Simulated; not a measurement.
**CH₄SSi···CH₄: density, localisation and related maps**

```yaml
atoms:
  - { symbol: Si, position_ang: [-1.5587, 0.4142, -0.0598] }
  - { symbol: C, position_ang: [1.9066, 0.6352, -0.4890] }
  - { symbol: S, position_ang: [-2.2440, 0.7152, -1.8523] }
  - { symbol: H, position_ang: [1.1756, 0.7225, -1.2941] }
  - { symbol: H, position_ang: [-1.3086, 1.5149, 0.9097] }
  - { symbol: C, position_ang: [-1.1685, -1.2151, 0.7304] }
  - { symbol: H, position_ang: [2.8239, 1.1411, -0.7886] }
  - { symbol: H, position_ang: [1.5256, 1.1069, 0.4181] }
  - { symbol: H, position_ang: [2.1191, -0.4164, -0.2977] }
  - { symbol: H, position_ang: [-0.1484, -1.2052, 1.1249] }
  - { symbol: H, position_ang: [-1.2801, -2.0344, 0.0206] }
  - { symbol: H, position_ang: [-1.8424, -1.3789, 1.5777] }
```

The product side of a reaction path; geometry: PBE0-D4/def2-TZVP; a saddle point, not a minimum.

Theory: RKS PBE0-D4/def2-TZVPP.

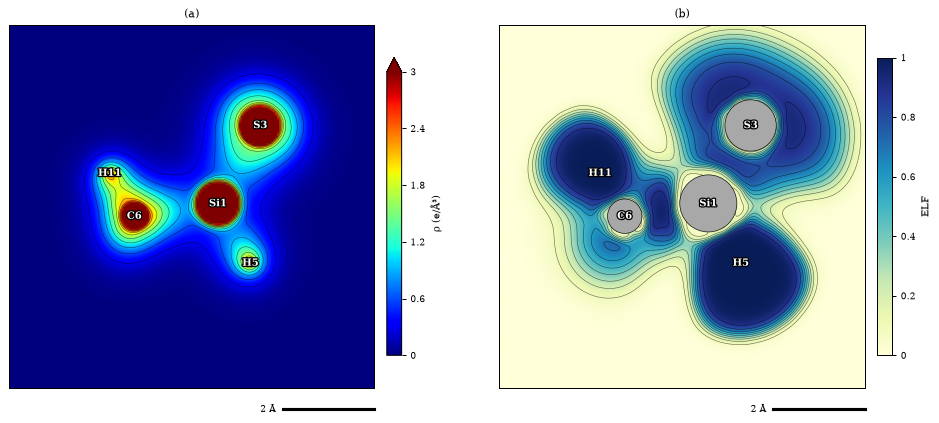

Figure 1. (a) total electron density; (b) electron localisation function on the plane of atoms S3, Si1 and C6. Grey discs cover the atomic cores in the ELF map.

> Describe what can be read from this map.

The section cuts through Si, S, H and C sites.
C–Si (1.85 Å): the density is about 1 e/Å³ at the midpoint; the ELF peaks at about 0.95 between the atoms (a shared electron pair).
Si–S (1.94 Å): the density is about 1.1 e/Å³ at the midpoint; the ELF peaks at about 0.85 between the atoms, as expected for a covalent bond.
C–H (1.09 Å): ρ at the midpoint is about 2 e/Å³; the ELF climbs to about 1 towards the hydrogen, as it does in any bond to H: an ordinary covalent bond to hydrogen.
Si–H (1.49 Å): the density is about 0.82 e/Å³ at the midpoint; the ELF climbs to about 1 towards the hydrogen.
The ELF also peaks beside S3, away from the bonds: lone-pair regions.

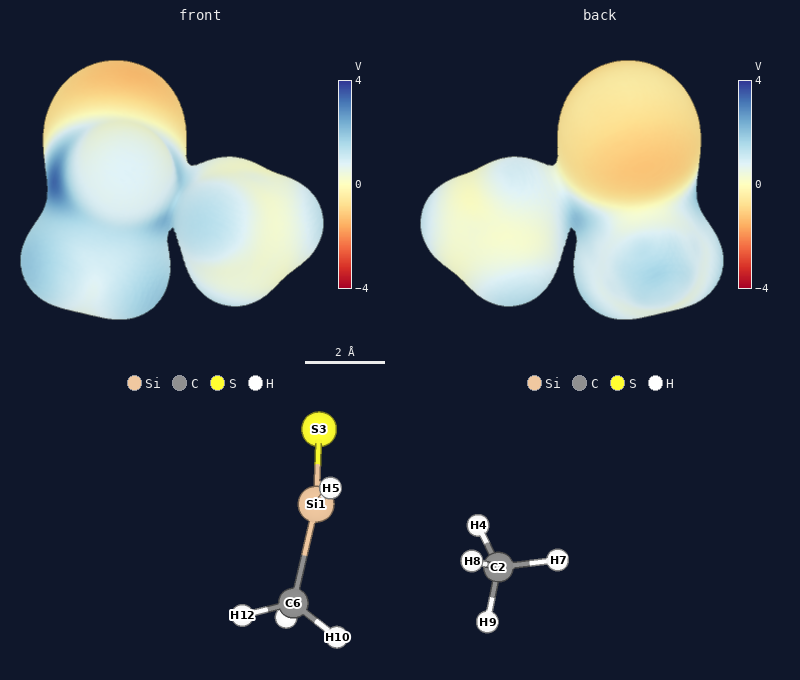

Figure 2. The molecular electrostatic potential painted on the density surface at 0.004 e/bohr³, seen from the front and from behind; the colour scale runs from red (negative) to blue (positive). The bare structure is drawn below in the same view.

> Describe the electrostatic potential map.

The most negative region (about −1.3 V) lies over S3, the most positive (about +3.0 V) over Si1.

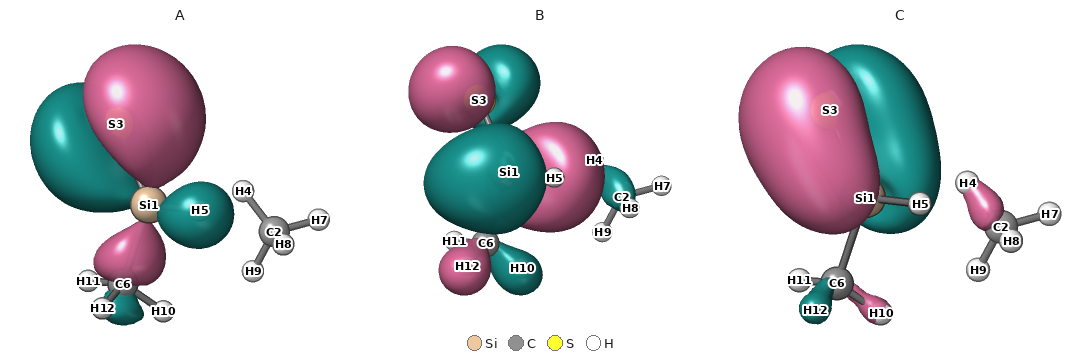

Figure 3. Three frontier orbitals at ±0.08 Å⁻³ᐟ² (teal and pink are the two phases), in no order.

> Which picture is the HOMO−1, the HOMO and the LUMO?

C is the HOMO−1 (−7.62 eV). Its weight (Hirshfeld) is mainly on S3 (about 70 %) and Si1 (about 25 %). A is the HOMO (−6.86 eV). By Hirshfeld shares it lies mainly on S3 (about 80 %); largely a lone pair of S3. B is the LUMO (−1.87 eV). Its weight (Hirshfeld) is mainly on Si1 (about 55 %) and S3 (about 25 %); π-antibonding (π*) across Si1–S3.

> What is the HOMO–LUMO gap?

4.99 eV between the orbital energies.

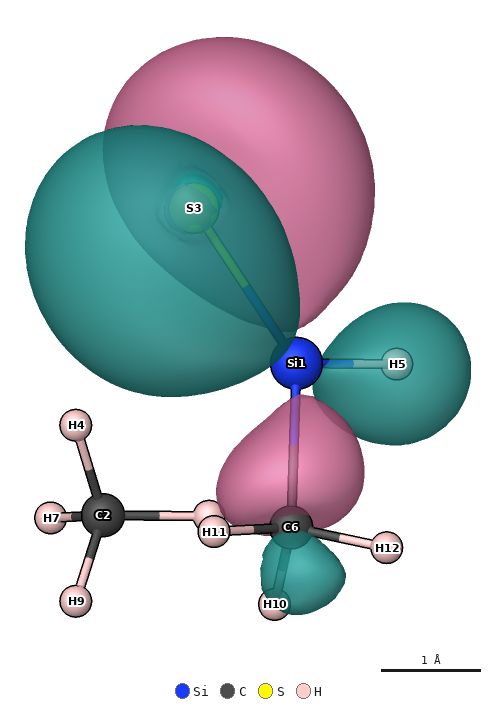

Figure 4. The HOMO at ±0.08 Å⁻³ᐟ² (teal and pink are the two phases), seen at an oblique angle.

> Describe this orbital and give its energy.

By Hirshfeld shares it lies mainly on S3 (about 80 %); largely a lone pair of S3. Its energy is −6.86 eV.

A run of the PBE0-D4/def2-TZVPP calculation behind this (12 atoms in its input) took 2 s (wall time) on 4 threads of Intel Xeon Platinum 8488C. The command was `dft run in.yaml --threads 4 --pin off --events-out ev --progress --plain --max-ram 9574MiB`. The host was shared, and the program was a development build.
